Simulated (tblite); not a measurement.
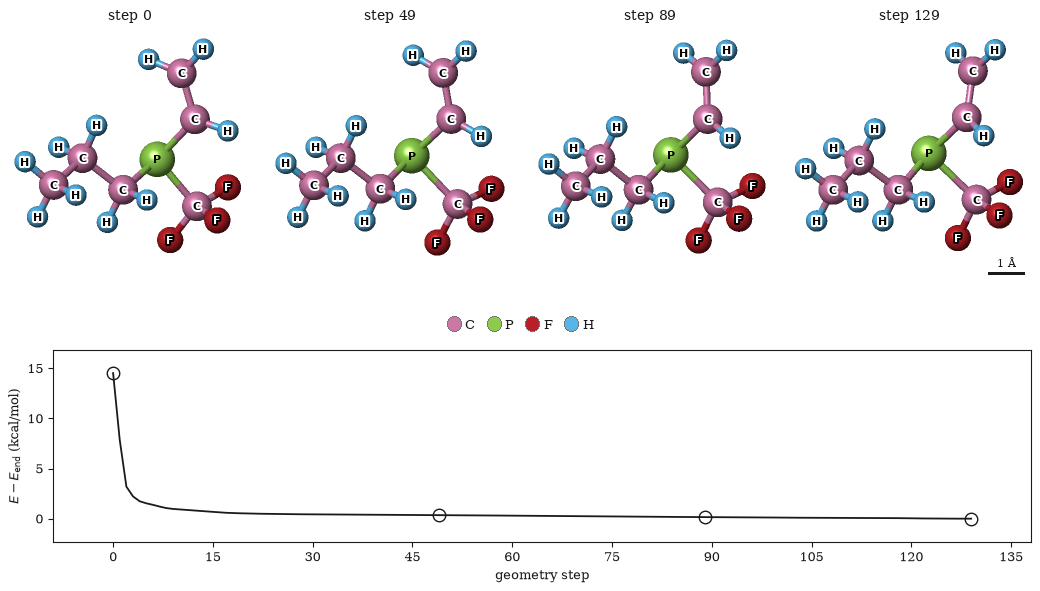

Frames of a relaxation of C₆H₁₀F₃P, marked on the history of the run. The picture is a ball-and-stick view, seen at a tilt.

Theory: tblite 0.8.0, GFN2-xTB geometry optimisation, gas phase. 

Q: What happens along the run?

A: The energy falls by 14.5 kcal/mol in 129 geometry steps. The atom that moves furthest after the best rigid fit is an H atom (1.04 Å). By element the largest moves are H 1.04 Å, C 0.43 Å, P 0.29 Å, F 0.22 Å. Near-neighbour distances that change, for instance: C–P 1.776 → 1.894 Å, C–C 1.352 → 1.323 Å, C–C 1.546 → 1.527 Å, C–F 1.325 → 1.341 Å. Bond angles that change, for instance: C–P–C 102.7° → 94.5°, P–C–F 106.7° → 114.5°, F–C–F 113.1° → 106.4°. Groups turn about C–P by about 40°. From step 0 to 49: an H atom moves most (0.24 Å), energy −14.2 kcal/mol. From step 49 to 89: H atoms move most (0.46 Å), energy −0.19 kcal/mol. From step 89 to 129: an H atom moves most (0.43 Å), energy −0.16 kcal/mol.

```csv
step,"E − E(0), kcal/mol"
0,0.00
1,-6.68
2,-11.33
3,-12.31
4,-12.79
5,-12.99
6,-13.15
7,-13.32
8,-13.47
9,-13.55
10,-13.60
16,-13.89
23,-14.04
29,-14.09
35,-14.11
41,-14.13
48,-14.17
54,-14.20
60,-14.23
66,-14.26
73,-14.31
79,-14.34
85,-14.35
91,-14.37
98,-14.40
104,-14.43
110,-14.44
116,-14.46
123,-14.51
129,-14.53
```

Cost: the GFN2-xTB geometry optimisation behind this (20 atoms in its input) took 0.84 s (wall time) on one thread of Arm Neoverse V2, with a peak memory of 0.18 GiB. The host was shared, so the time is rough.
